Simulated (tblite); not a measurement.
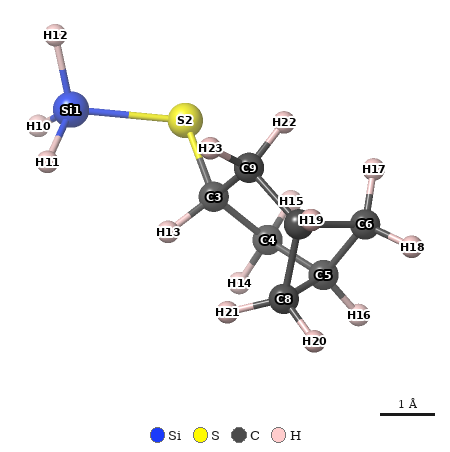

Starting structure of C7H14SSi. The picture is a ball-and-stick view, seen from a free direction.

Theory: GFN2-xTB geometry optimisation, gas phase (tblite).

```xyz
23

Si    3.8389    0.1173    0.1792
S     2.0527   -1.0205    0.5016
C     0.6568   -0.0683   -0.1324
C    -0.2489   -1.0252   -0.9094
C    -1.6908   -0.6286   -0.8000
C    -2.2142   -0.5330    0.6001
C    -1.4985    0.8187    0.6667
C    -1.6992    0.8977   -0.8260
C    -0.0726    0.5087    1.0594
H     4.6438   -0.5721   -0.8127
H     3.4365    1.4335   -0.3279
H     4.5781    0.1693    1.4318
H     0.9870    0.7348   -0.8088
H     0.0240   -1.0211   -1.9865
H    -0.0480   -2.0344   -0.4968
H    -2.4057   -1.1242   -1.4596
H    -1.7536   -1.2329    1.3351
H    -3.2961   -0.3959    0.7176
H    -2.0159    1.5855    1.2719
H    -2.6994    1.2850   -1.1085
H    -0.8766    1.3237   -1.4055
H    -0.1293   -0.3119    1.8123
H     0.4263    1.3939    1.5085
```

Q: What does the optimiser find from here?

A: After 196 geometry steps the energy has fallen by 0.588 eV. The largest move after the best rigid fit is that of H11, 2.10 Å. Largest moves by element: H 2.10 Å, Si 0.42 Å, S 0.37 Å, C 0.34 Å. Among the contacts that change: S2–C3 1.805 → 1.843 Å, C5–C6 1.498 → 1.535 Å, C7–C8 1.508 → 1.537 Å, C4–C5 1.499 → 1.527 Å. Among the angles between lasting bonds that change: C7–C6–H17 109.4° → 117.1°, C6–C5–H16 111.4° → 118.1°, C4–C5–H16 117.7° → 111.4°. Among other motions, torsion angles change about Si1–S2 by about 65°, S2–C3 by about 35°.

Final geometry:

```xyz
23

Si    3.6179    0.2616    0.5084
S     2.1482   -1.2645    0.2344
C     0.6880   -0.2904   -0.3267
C    -0.3582   -1.2573   -0.8907
C    -1.7537   -0.6438   -0.8068
C    -2.1207   -0.4518    0.6717
C    -1.3457    0.8707    0.5861
C    -1.6774    0.8879   -0.9147
C     0.1390    0.5841    0.8042
H     3.5512    1.1400   -0.6554
H     3.3333    1.0158    1.7250
H     4.8626   -0.4773    0.5962
H     1.0589    0.3464   -1.1327
H    -0.0989   -1.4998   -1.9230
H    -0.3396   -2.1883   -0.3200
H    -2.4595   -1.1736   -1.4468
H    -1.7524   -1.1976    1.3734
H    -3.1881   -0.3016    0.8217
H    -1.6839    1.7062    1.2001
H    -2.6539    1.3276   -1.1071
H    -0.9473    1.3175   -1.5959
H     0.2647    0.0729    1.7621
H     0.7108    1.5152    0.8467
```

The end point in the same view:

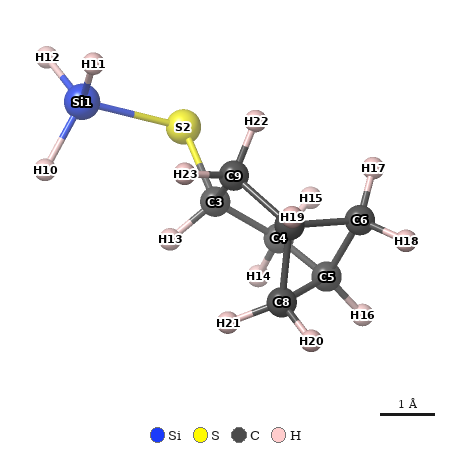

Run time: the GFN2-xTB geometry optimisation behind this (23 atoms in its input) took 3.6 s of wall time on one thread of Arm Neoverse N1, with a peak memory of 0.18 GiB. The host was shared with other jobs.
